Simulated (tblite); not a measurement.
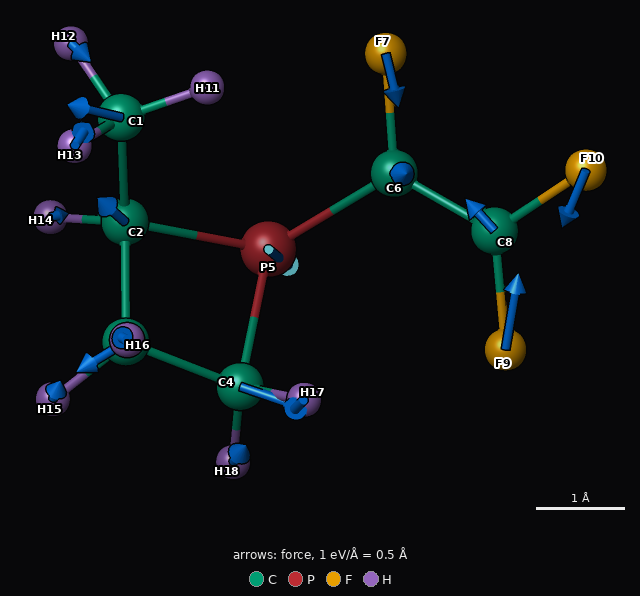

Starting geometry of C6H8F3P with the computed forces as blue arrows. Style: ball-and-stick. Shown face on.

Theory: GFN2-xTB geometry optimisation, gas phase in tblite 0.8.0. 

Q: What follows when this structure is relaxed?

A: It isn't relaxed: the largest force vector, on the P atom, is 2.58 eV/Å. The final displacements have little in common with the starting forces (cosine between the two patterns 0.15). Over 101 geometry steps the energy falls by 83.3 kJ/mol. The largest moves after the best rigid fit, 1.01 Å, are those of H atoms. Largest moves by element: H 1.01 Å, C 0.44 Å, F 0.43 Å, P 0.26 Å. Near-neighbour distances that change, for instance: C–P 1.845 → 1.898 Å, C–H 1.133 → 1.089 Å, C–F 1.371 → 1.329 Å, C–C 1.499 → 1.533 Å. Bond angles that change, for instance: C–P–C 116.0° → 98.6°, F–C–F 119.0° → 110.1°, P–C–H 114.2° → 105.3°. Among other motions, torsion angles change about C–C by about 40°, C–P by about 30°, C–C by about 25°.

Time and hardware: the GFN2-xTB geometry optimisation behind this (18 atoms in its input) took 0.81 s (wall time) on one thread of Intel Xeon Platinum 8488C, with a peak memory of 0.18 GiB. The host was shared with other jobs.
